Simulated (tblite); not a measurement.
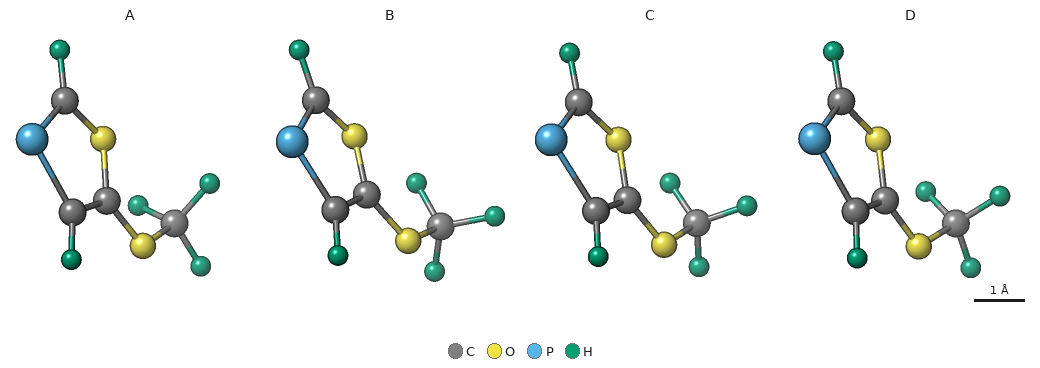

4 geometries from one relaxation of C4H5O2P, in shuffled order. The picture is a ball-and-stick view, seen from a free direction.

Computed with GFN2-xTB geometry optimisation, gas phase in tblite 0.8.0. 

Q: Put them in the order of the run, from the start to the converged end.

A: B, C, D, A. They are steps 0, 33, 41, 69, at +20.7 kcal/mol, +1.03 kcal/mol, +0.40 kcal/mol relative to the last. After 69 geometry steps the energy has fallen by 20.7 kcal/mol. An H atom moves most after the best rigid fit: 0.83 Å. By element the largest moves are H 0.83 Å, C 0.19 Å, O 0.18 Å, P 0.09 Å. Some distances before and after: C–P 1.677 → 1.764 Å, C–O 1.417 → 1.341 Å, C–O 1.278 → 1.352 Å, C–P 1.651 → 1.703 Å. Among the angles between lasting bonds that change: O–C–H 129.1° → 114.6°, P–C–H 121.2° → 129.7°, C–O–C 123.1° → 116.3°. Among other motions, torsion angles change about C–O by about 40°. Cost: 0.27 s on 1 thread of Intel(R) Xeon(R) 6975P-C (shared host).
